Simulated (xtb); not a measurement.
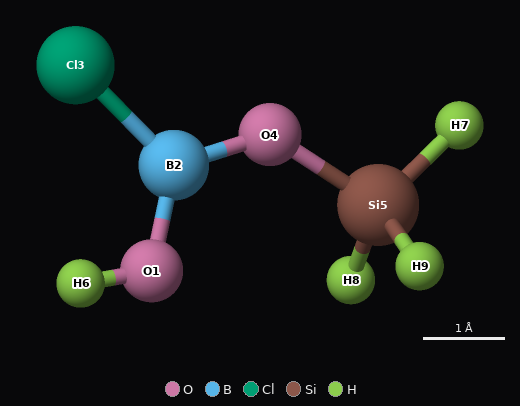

The structure (ball-and-stick view, seen at a tilt; atoms are numbered from 1 in the order of the input). Bond lengths as drawn: B–Cl 1.78 Å, B–O 1.34 to 1.36 Å, H–O 0.96 Å, H–Si 1.48 Å and O–Si 1.66 Å.

# Polarizability calculation of BSiH₄ClO₂

The run: polarizability calculation of BSiH₄ClO₂. Method and program: PTB (xtb 6.7.1 later snapshot).

The geometry comes from this level: PBE0-D4/def2-TZVP.

Input (geom.xyz):
```
9

O     -1.48880000     0.49110000     0.72310000
B     -0.23000000     0.99320000     0.68600000
Cl     0.15070000     2.51060000     1.52490000
O      0.74450000     0.35470000     0.01790000
Si     0.74100000    -1.05440000    -0.85800000
H     -2.10390000     1.02760000     1.22810000
H      2.12620000    -1.24300000    -1.34410000
H     -0.19330000    -0.93640000    -2.00370000
H      0.34220000    -2.18970000     0.00880000
```

Launch command:
```bash
xtb geom.xyz --chrg 0 --alpha --ptb > geom.out 2> xtb.err
```

What the program printed:
```
* xtb version 6.7.1
   ID    Z sym.   atoms
    1    8 O      1, 4
    2    5 B      2
    3   17 Cl     3
    4   14 Si     5
    5    1 H      6-9

           -------------------------------------------------
          |                Calculation Setup                |
           -------------------------------------------------

          program call               : xtb geom.xyz --chrg 0 --alpha --ptb
          coordinate file            : geom.xyz
          omp threads                :                     1

           -------------------------------------------------
          |                      P T B                      |
           -------------------------------------------------

                              @@@ @

          ...................................................
          :                      SETUP                      :
          :.................................................:
          :  # atomic orbitals                  85          :
          :  # shells                           37          :
          :  # electrons                        30          :
          :  # open shells                       0          :
          :  max. iterations                     2          :
          :  Hamiltonian                       PTB          :
          :  PC potential                    false          :
          :  electronic temp.          300.0000000     K    :
          :  -> integral cutoff          0.2500000E+02      :
          :  verbosity level                     2          :
          ...................................................

          --- Calculation progress: ---
              1st iteration...
              2nd iteration...
          --- Two-step SCF done. ---

           -------------------------------------------------
          |                Property Printout                |
           -------------------------------------------------

    * Orbital Energies and Occupations

         #    Occupation            Energy/Eh            Energy/eV
      -------------------------------------------------------------
         1        2.0000           -1.2405759             -33.7578
       ...           ...                  ...                  ...
         3        2.0000           -0.9766493             -26.5760
         4        2.0000           -0.7700955             -20.9554
         5        2.0000           -0.6825405             -18.5729
         6        2.0000           -0.5943195             -16.1723
         7        2.0000           -0.5630716             -15.3220
         8        2.0000           -0.5344433             -14.5429
         9        2.0000           -0.5263798             -14.3235
        10        2.0000           -0.4766332             -12.9698
        11        2.0000           -0.4703280             -12.7983
        12        2.0000           -0.4386854             -11.9372
        13        2.0000           -0.4379055             -11.9160
        14        2.0000           -0.3898458             -10.6082
        15        2.0000           -0.3837441             -10.4422 (HOMO)
        16                          0.1095886               2.9821 (LUMO)
        17                          0.1173815               3.1941
        18                          0.1461062               3.9758
        19                          0.1834601               4.9922
        20                          0.2209103               6.0113
        21                          0.2460154               6.6944
        22                          0.2499004               6.8001
        23                          0.2620622               7.1311
        24                          0.2634253               7.1682
        25                          0.2881054               7.8397
        26                          0.3356576               9.1337
       ...                                ...                  ...
        85                        170.9138453            4650.8025
      -------------------------------------------------------------
                  HL-Gap            0.4933327 Eh           13.4243 eV
             Fermi-level            0.0000000 Eh            0.0000 eV

    * Atomic partial charges (q)     Shell populations (p)
    ------------------------------------------------------------------------------------
      #  sym   q                     1          2          3          4          5
    ------------------------------------------------------------------------------------
      1  O    -0.04826               1.01325    0.33785    3.45001    1.19555    0.05160
      2  B    -0.21300               0.45143    0.13346    1.43713    0.40423    0.78675
      3  Cl    0.10431               1.25382    0.48149    4.01478    1.09247    0.05313
      4  O    -0.26447               1.07557    0.36778    3.47482    1.30377    0.04253
      5  Si    0.57795               0.63030    0.18422    1.73090    0.44110    0.43553
      6  H     0.07165               0.54889    0.08148    0.29799
      7  H    -0.07421               0.78083    0.23494    0.05843
      8  H    -0.07743               0.78056    0.23643    0.06044
      9  H    -0.07653               0.77986    0.23616    0.06051
    ------------------------------------------------------------------------------------
      total:   0.00000

Wiberg/Mayer (AO) data.
largest (>0.10) Wiberg bond orders for each atom

 ---------------------------------------------------------------------------
     #   Z sym  total        # sym  WBO       # sym  WBO       # sym  WBO
 ---------------------------------------------------------------------------
     1   8      2.336 --     2      1.284     6      1.064
     2   5      3.826 --     4      1.356     1      1.284     3      1.091
     3  17      1.092 --     2      1.091
     4   8      2.318 --     2      1.356     5      0.879
     5  14      3.717 --     7      0.959     9      0.942     8      0.942
                             4      0.879
     6   1      1.094 --     1      1.064
     7   1      1.021 --     5      0.959
     8   1      1.024 --     5      0.942
     9   1      1.024 --     5      0.942
 ---------------------------------------------------------------------------

Topologies differ in total number of bonds
Writing topology from bond orders to xtbtopo.mol

 --------------------------------------
    Molecular dipole moment (a.u.)
    X        Y        Z
 --------------------------------------
   -0.4801  -0.1596   0.0396
 --------------------------------------
    Total dipole moment (a.u. / Debye):
    0.5075   1.2899

 --------------------------------------
    Molecular quadrupole tensor: (a.u.)
         X         Y         Z
    X    0.9106
    Y   -9.5872   -1.6362
    Z   -6.1274   -2.1509    0.7256

 --------------------------------------
    Numerical polarizability tensor: (a.u.)
         X         Y         Z
    X   46.2109   -0.1051   -1.9286
    Y   -0.1051   53.0277    8.4709
    Z   -1.9286    8.4709   45.3081
 --------------------------------------
    Total isotropic dipole polarizability (a.u. / Å³):
   48.1822   7.1399

------------------------------------------------------------------------
------------------------------------------------------------------------
 total:
 *  cpu-time:     0 d,  0 h,  0 min,  0.032 sec
 * ratio c/w:     1.000 speedup
 SCF:
 *  cpu-time:     0 d,  0 h,  0 min,  0.031 sec
 * ratio c/w:     1.000 speedup
```

Standard error:
```
normal termination of xtb
```

Results in brief:

- outcome: converged
- electrons treated: 30
- HOMO: −10.44 eV
- LUMO: 2.98 eV
- dipole moment: 1.29 D
- hardware: 1 thread of Arm Neoverse V1, 24 GiB of memory available, shared host
- peak memory: 0.076 GiB
